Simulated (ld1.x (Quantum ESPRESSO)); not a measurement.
# Tb: generating and testing an ultrasoft potential

Aim: build the potential from the settings below, then test how well it stands in for the atom: other configurations, scattering, ghost states and the plane-wave cutoff that it needs.

Program: ld1.x (Quantum ESPRESSO) 7.5. Reference atom: PBE, scalar-relativistic, spherical and spin-unpolarised. All values are calculated.

## Step 1: Settings

Typed settings, in words:

- element: terbium (Tb, Z = 65)
- type: ultrasoft
- frozen core: [Kr] 4d10
- valence charge: 19
- reference configuration: 4f9 5s2 5p6 5d0 6s2 6p0
- partial waves: 5s (bound): rcut 2.25, rcutus 2.65 bohr; 6s (bound): rcut 2.25, rcutus 2.65 bohr; 5p (bound): rcut 2.40, rcutus 2.80 bohr; 6p (bound, empty): rcut 2.40, rcutus 2.80 bohr; 5d (bound, empty): rcut 3.10, rcutus 4.05 bohr; 5d channel at 0.45 Ry: rcut 3.10, rcutus 4.05 bohr; 4f (bound): rcut 1.40, rcutus 1.50 bohr; 4f channel at 4.25 Ry: rcut 1.40, rcutus 1.50 bohr
- local potential: all-electron potential smoothed inside 2.25 bohr (lloc = -1)
- core correction: Bessel-smoothed model core inside 1.40 bohr
- augmentation charge: PSQ, inside the norm-conserving radii

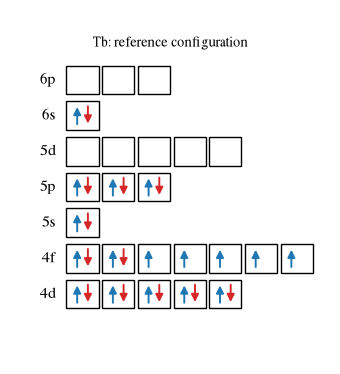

The outer shells as boxes. The arrows follow Hund's rule for the drawing; the calculation itself is spin-unpolarised.

An earlier all-electron run gives the scale for the radii.

All-electron outer shells of the reference configuration (PBE, scalar-relativistic, ld1.x):

| shell | level (eV) | outermost node (bohr) | outermost maximum (bohr) |
| --- | --- | --- | --- |
| 4p | -280.37 | 0.28 | 0.53 |
| 4d | -146.92 | 0.26 | 0.55 |
| 5s | -47.48 | 0.64 | 1.18 |
| 5p | -24.83 | 0.69 | 1.35 |
| 6s | -3.70 | 1.60 | 3.54 |
| 4f | -3.03 | – | 0.56 |
| 5d | -1.30 | 0.78 | 2.12 |
| 6p | -1.17 | 1.96 | 4.83 |

## Step 2: Generation

The input, Tb.in:

```
 &input
   title='Tb', zed=65., rel=1, dft='PBE', iswitch=3,
   config='[Xe] 4f9 5d0 6s2 6p0',
   nld=4, rlderiv=4.40, eminld=-5.0, emaxld=5.0, deld=0.02
 /
 &inputp
   pseudotype=3, tm=.true., lloc=-1, rcloc=2.25,
   nlcc=.true., new_core_ps=.true., rcore=1.40,
   which_augfun='PSQ', rmatch_augfun_nc=.true.,
   file_pseudopw='Tb.UPF', file_wfcaegen='ae.wfc', file_wfcncgen='nc.wfc', file_beta='beta', file_chi='chi', file_wfcusgen='us.wfc'
 /
8
5S  1  0   2.00   0.00  2.25  2.65  0.0
6S  2  0   2.00   0.00  2.25  2.65  0.0
5P  2  1   6.00   0.00  2.40  2.80  0.0
6P  3  1   0.00   0.00  2.40  2.80  0.0
5D  3  2   0.00   0.00  3.10  4.05  0.0
5D  3  2   0.00   0.45  3.10  4.05  0.0
4F  4  3   9.00   0.00  1.40  1.50  0.0
4F  4  3   0.00   4.25  1.40  1.50  0.0
 &test
   configts(1)='4f9 5s2 5p6 5d0 6s2 6p0'
 /
```

Run with:

```
$ ld1.x < Tb.in > Tb.out
```

What the program wrote to Tb.out (without the banner and most projector matrices):

```text
     Program LD1 v.7.5
     --------------------------- All-electron run ----------------------------

     Tb
     scalar relativistic calculation

     atomic number is 65.00
     dft =PBE   lsd =0 sic =0 latt =0  beta=0.20 tr2=1.0E-14
     Exchange-correlation= PBE
                           (   1   4   3   4   0   0   0)
     mesh =1263 r(mesh) =  99.54529 a.u. xmin = -7.00 dx = 0.01250
     1 Ry =  13.60569312 eV, c = 137.03599908

     n l     nl                  e(Ry)          e(Ha)          e(eV)
     1 0     1S 1( 2.00)     -3811.8057     -1905.9029    -51862.2592
     2 0     2S 1( 2.00)      -631.8709      -315.9354     -8597.0414
     2 1     2P 1( 6.00)      -561.4285      -280.7143     -7638.6239
     3 0     3S 1( 2.00)      -140.1452       -70.0726     -1906.7726
     3 1     3P 1( 6.00)      -118.4253       -59.2126     -1611.2582
     4 0     4S 1( 2.00)       -27.7556       -13.8778      -377.6348
     4 1     4P 1( 6.00)       -20.6065       -10.3033      -280.3658
     3 2     3D 1(10.00)       -90.1443       -45.0722     -1226.4764
     5 0     5S 1( 2.00)        -3.4900        -1.7450       -47.4834
     5 1     5P 1( 6.00)        -1.8249        -0.9125       -24.8292
     4 2     4D 1(10.00)       -10.7983        -5.3992      -146.9188
     4 3     4F 1( 9.00)        -0.2226        -0.1113        -3.0293
     5 2     5D 1( 0.00)        -0.0956        -0.0478        -1.3001
     6 0     6S 1( 2.00)        -0.2723        -0.1361        -3.7045
     6 1     6P 1( 0.00)        -0.0861        -0.0431        -1.1719

     final scf error:  8.7E-15 reached in  29 iterations

     Etot =  -23417.890058 Ry,  -11708.945029 Ha, -318616.625721 eV

     Ekin =   25206.987023 Ry,   12603.493512 Ha,  342958.529993 eV
     Encl =  -57232.422066 Ry,  -28616.211033 Ha, -778686.771317 eV
     Eh   =    9119.289929 Ry,    4559.644965 Ha,  124074.260276 eV
     Exc  =    -511.744945 Ry,    -255.872472 Ha,   -6962.644673 eV

     normalization and overlap integrals

     s(1S/1S) =  1.000000  <r> =   0.0215  <r2> =    0.0006  r(max) =   0.0136
     s(2S/2S) =  1.000000  <r> =   0.0915  <r2> =    0.0099  r(max) =   0.0772
     s(2P/2P) =  1.000000  <r> =   0.0809  <r2> =    0.0080  r(max) =   0.0632
     s(3S/3S) =  1.000000  <r> =   0.2393  <r2> =    0.0655  r(max) =   0.2205
     s(3P/3P) =  1.000000  <r> =   0.2381  <r2> =    0.0657  r(max) =   0.2150
     s(4S/4S) =  1.000000  <r> =   0.5414  <r2> =    0.3309  r(max) =   0.5031
     s(4P/4P) =  1.000000  <r> =   0.5736  <r2> =    0.3743  r(max) =   0.5289
     s(3D/3D) =  1.000000  <r> =   0.2165  <r2> =    0.0551  r(max) =   0.1761
     s(5S/5S) =  1.000000  <r> =   1.3267  <r2> =    1.9829  r(max) =   1.1772
     s(5P/5P) =  1.000000  <r> =   1.5733  <r2> =    2.8232  r(max) =   1.3507
     s(4D/4D) =  1.000000  <r> =   0.6238  <r2> =    0.4517  r(max) =   0.5491
     s(4F/4F) =  1.000000  <r> =   0.9101  <r2> =    1.1651  r(max) =   0.5561
     s(5D/5D) =  1.000000  <r> =   3.4626  <r2> =   15.4701  r(max) =   2.1183
     s(6S/6S) =  1.000000  <r> =   4.1636  <r2> =   19.7612  r(max) =   3.5364
     s(6P/6P) =  1.000000  <r> =   5.9742  <r2> =   41.2636  r(max) =   4.8337

     ------------------------ End of All-electron run ------------------------

     --------------------- Generating US pseudopotential ---------------------

      Generating local potential from pseudized AE potential:
      Matching radius rcloc =   2.2500

      Local pseudo, rcloc= 2.227 Estimated cut-off energy=     5.05 Ry

      Computing core charge for nlcc:

       r > 1.40 : true rho core
      Core charge pseudized with two Bessel functions
      Integrated core pseudo-charge :   4.20
      Wfc-us  5S rcutus= 2.653  Estimated cut-off energy=     8.25 Ry
      Wfc-us  6S rcutus= 2.653  Estimated cut-off energy=    16.79 Ry
      Wfc-us  5P rcutus= 2.789  Estimated cut-off energy=    11.16 Ry
      Wfc-us  6P rcutus= 2.789  Estimated cut-off energy=    20.90 Ry
      Wfc-us  5D rcutus= 4.058  Estimated cut-off energy=     6.97 Ry
      Wfc-us  5D rcutus= 4.058  Estimated cut-off energy=    12.83 Ry
      Wfc-us  4F rcutus= 1.493  Estimated cut-off energy=    71.43 Ry
      Wfc-us  4F rcutus= 1.493  Estimated cut-off energy=    64.22 Ry

      Problem with multipole  6  2:  6  2 l3=  4     -0.0000320

     Q pseudized with Bessel functions
     Expected ecutrho=     304.0178 due to l1=  3   l2=  3

     ------------------- End of pseudopotential generation -------------------

     [... the all-electron block is printed once more ...]


     Computing logarithmic derivative in   4.40122
     Computing logarithmic derivative in   4.40122
     Computing the partial wave expansion
     R is outside the sphere for l=    0 j= 0.00
     R is outside the sphere for l=    0 j= 0.00
     R is outside the sphere for l=    1 j= 0.00
     R is outside the sphere for l=    1 j= 0.00
     R is outside the sphere for l=    2 j= 0.00
     R is outside the sphere for l=    2 j= 0.00
     R is outside the sphere for l=    3 j= 0.00
     R is outside the sphere for l=    3 j= 0.00

     ---------------------- Testing the pseudopotential ----------------------

     Tb
     scalar relativistic calculation

     atomic number is 65.00   valence charge is 19.00
     dft =PBE   lsd =0 sic =0 latt =0  beta=0.20 tr2=1.0E-14
     mesh =1263 r(mesh) =  99.54529 xmin = -7.00 dx = 0.01250

     n l     nl             e AE (Ry)        e PS (Ry)    De AE-PS (Ry)
     4 3     4F   1( 9.00)       -0.22265       -0.22261       -0.00004
     1 0     5S   1( 2.00)       -3.48997       -3.48993       -0.00004
     2 1     5P   1( 6.00)       -1.82491       -1.82488       -0.00003
     3 2     5D   1( 0.00)       -0.09556       -0.09555       -0.00001
     2 0     6S   1( 2.00)       -0.27228       -0.27227       -0.00000
     3 1     6P   1( 0.00)       -0.08613       -0.08613       -0.00000

     eps = 5.4E-15  iter = 10

     Etot =  -23417.890058 Ry,  -11708.945029 Ha, -318616.625721 eV
     Etotps =  -320.152485 Ry,    -160.076242 Ha,   -4355.896462 eV

     Ekin =      53.418222 Ry,      26.709111 Ha,     726.791930 eV
     Encl =    -666.438601 Ry,    -333.219300 Ha,   -9067.359087 eV
     Ehrt =     301.899211 Ry,     150.949606 Ha,    4107.548021 eV
     Ecxc =     -46.948244 Ry,     -23.474122 Ha,    -638.763399 eV
     (Ecc =      -6.457002 Ry,      -3.228501 Ha,     -87.851986 eV)
     Epseu=      37.916927 Ry,      18.958463 Ha,     515.886073 eV

     ---------------------- End of pseudopotential test ----------------------
```

Wall time 2.3 s (1 thread of Intel Xeon 6975P-C, shared host). (Generation and the later configuration tests together.)

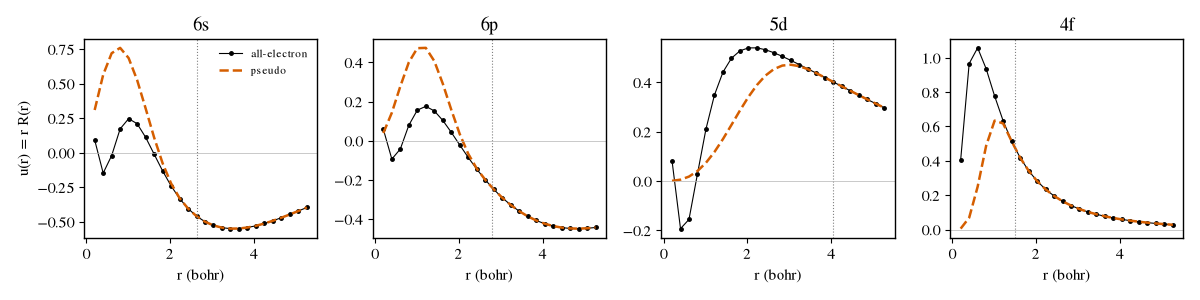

All-electron and pseudo partial waves (6s, 6p, 5d, 4f), with the matching radii dotted. The curves join 26 sampled radii, too few to resolve the innermost nodes.

## Step 3: Configuration tests

The input, Tb.test.in:

```
 &input
   title='Tb', zed=65., rel=1, dft='PBE', iswitch=2,
   config='[Xe] 4f9 5d0 6s2 6p0'
 /
 &test
   file_pseudo='Tb.UPF', nconf=8,
   configts(1)='4f9 5s2 5p6 5d0 6s2 6p0',
   configts(2)='4f9 5s2 5p6 5d0 6s1 6p0',
   configts(3)='4f9 5s2 5p6 5d0 6s0 6p0',
   configts(4)='4f8 5s2 5p6 5d0 6s0 6p0',
   configts(5)='4f8 5s2 5p6 5d0 6s2 6p0',
   configts(6)='4f8 5s2 5p6 5d1 6s2 6p0',
   configts(7)='4f9 5s2 5p6 5d0 6s0 6p2',
   configts(8)='4f9 5s2 5p6 5d0 6s0 6p1'
 /
```

Run with:

```
$ ld1.x < Tb.test.in > Tb.test.out
```

Tb.test.out, the pseudopotential blocks, cut to the lines that bear on the results:

```text
     ---------------------- Testing the pseudopotential ----------------------

     Tb
     scalar relativistic calculation

     atomic number is 65.00   valence charge is 19.00
     dft =PBE   lsd =0 sic =0 latt =0  beta=0.20 tr2=1.0E-14
     mesh =1263 r(mesh) =  99.54529 xmin = -7.00 dx = 0.01250

     n l     nl             e AE (Ry)        e PS (Ry)    De AE-PS (Ry)
     4 3     4F   1( 9.00)       -0.22265       -0.22261       -0.00004
     1 0     5S   1( 2.00)       -3.48997       -3.48993       -0.00004
     2 1     5P   1( 6.00)       -1.82491       -1.82488       -0.00003
     3 2     5D   1( 0.00)       -0.09556       -0.09555       -0.00001
     2 0     6S   1( 2.00)       -0.27228       -0.27227       -0.00000
     3 1     6P   1( 0.00)       -0.08613       -0.08613       -0.00000

     eps = 3.1E-15  iter = 10

     Etot =  -23417.890058 Ry,  -11708.945029 Ha, -318616.625721 eV
     Etotps =  -320.152485 Ry,    -160.076242 Ha,   -4355.896458 eV

     Ekin =      53.418222 Ry,      26.709111 Ha,     726.791931 eV
     Encl =    -666.438601 Ry,    -333.219300 Ha,   -9067.359086 eV
     Ehrt =     301.899211 Ry,     150.949606 Ha,    4107.548020 eV
     Ecxc =     -46.948244 Ry,     -23.474122 Ha,    -638.763399 eV
     (Ecc =      -6.457002 Ry,      -3.228501 Ha,     -87.851986 eV)
     Epseu=      37.916927 Ry,      18.958464 Ha,     515.886076 eV

     ---------------------- End of pseudopotential test ----------------------

     ---------------------- Testing the pseudopotential ----------------------

     Tb
     [...]
     n l     nl             e AE (Ry)        e PS (Ry)    De AE-PS (Ry)
     4 3     4F   1( 9.00)       -0.68946       -0.69289        0.00344
     1 0     5S   1( 2.00)       -3.96157       -3.96666        0.00509  !
     2 1     5P   1( 6.00)       -2.29533       -2.29913        0.00381
     3 2     5D   1( 0.00)       -0.51132       -0.50599       -0.00533  !
     2 0     6S   1( 1.00)       -0.64230       -0.64239        0.00009
     3 1     6P   1( 0.00)       -0.39677       -0.39754        0.00078

     eps = 4.0E-16  iter = 16

     Etot =  -23417.437082 Ry,  -11708.718541 Ha, -318610.462666 eV
     Etotps =  -319.699313 Ry,    -159.849657 Ha,   -4349.730746 eV
     dEtot_ae =       0.452976 Ry
     dEtot_ps =       0.453171 Ry,   Delta E=      -0.000195 Ry

     [...]
     ---------------------- End of pseudopotential test ----------------------
```

6 tests gave no usable energy difference (4f9 5s2 5p6 5d0 6s0 6p0; 4f8 5s2 5p6 5d0 6s0 6p0; 4f8 5s2 5p6 5d0 6s2 6p0; 4f8 5s2 5p6 5d1 6s2 6p0; others); the test run stopped with "negative rho".

Energies count from the reference configuration 4f9 5s2 5p6 5d0 6s2 6p0; the error is all-electron less pseudo.

| valence configuration | charge | ΔE all-electron (eV) | error AE − PS (meV) |
| --- | --- | --- | --- |
| 4f9 5s2 5p6 5d0 6s1 6p0 | +1 | 6.163 | -2.7 |

## Step 4: Does it scatter like the atom?

Taken from the files of the generation run. The phase is arctan(r·u′/u) with u = r·R, unwrapped, with energies in Ry. A pole is an energy at which the radial function vanishes at the test radius. The pseudo phase is shifted by a multiple of π to meet the all-electron one at the reference energy. Levels narrower than the energy grid can be missing from the poles. Left out: p, d, where the overlap operator is not positive , so their phases aren't trusted. The last column is the largest difference on the grid between −1 and +1 Ry.

| channel | radius (bohr) | reference (Ry) | poles AE | poles PS | window around the reference with phases within 0.05 rad (Ry) | largest difference near zero (rad) |
| --- | --- | --- | --- | --- | --- | --- |
| s | 4.40 | -0.27 | -3.49, 0.25, 3.18 | -3.49, 0.25, 3.27 | below 1.4 | 0.004 |
| f | 4.40 | -0.22 | -0.22, 1.58, 4.05 | -0.22, 1.60, 4.05 | below 2.5 | 0.036 |

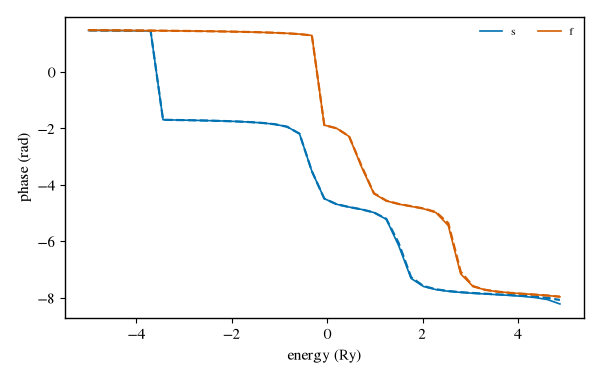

All-electron (solid) and pseudo (dashed) phases against energy.

## Step 5: Plane-wave convergence, by spherical Bessel functions

This step uses the generator's waves and projectors in a separate script. Basis: spherical Bessel functions vanishing at 20 bohr, q² up to the cutoff; potential fixed at the reference.

No cutoffs are read. The overlap operator is not positive in p, d (lowest eigenvalue -40.734), so the test is not defined there. The ghost test is not conclusive.

## Step 6: Results

| quantity | value |
| --- | --- |
| cutoffs | not determined |
| bound ghosts | not determined |
| largest test error (AE − PS) | -2.7 meV, for 4f9 5s2 5p6 5d0 6s1 6p0 (6 tests unsolved) |
| largest phase difference near zero energy, channels read | 0.036 rad |
| lowest eigenvalue of the overlap (Bessel basis) | -40.734 (d) |
| density cutoff estimated by the generator | 304 Ry |

In words: The overlap operator is not positive definite in p, d, so a plane-wave run would break down once the basis is large enough. The worst unpolarised test, 4f9 5s2 5p6 5d0 6s1 6p0, is off by 2.7 meV on 6.2 eV; by total energies transferability rates as very good where solved. The test run broke off, so later configurations gave nothing; the verdict rests on few tests. No cutoffs are read. Ghosts could not be judged. Of the channels read, f scatters worst near zero energy, by up to 0.04 rad. All of this concerns the isolated atom, not yet a solid.
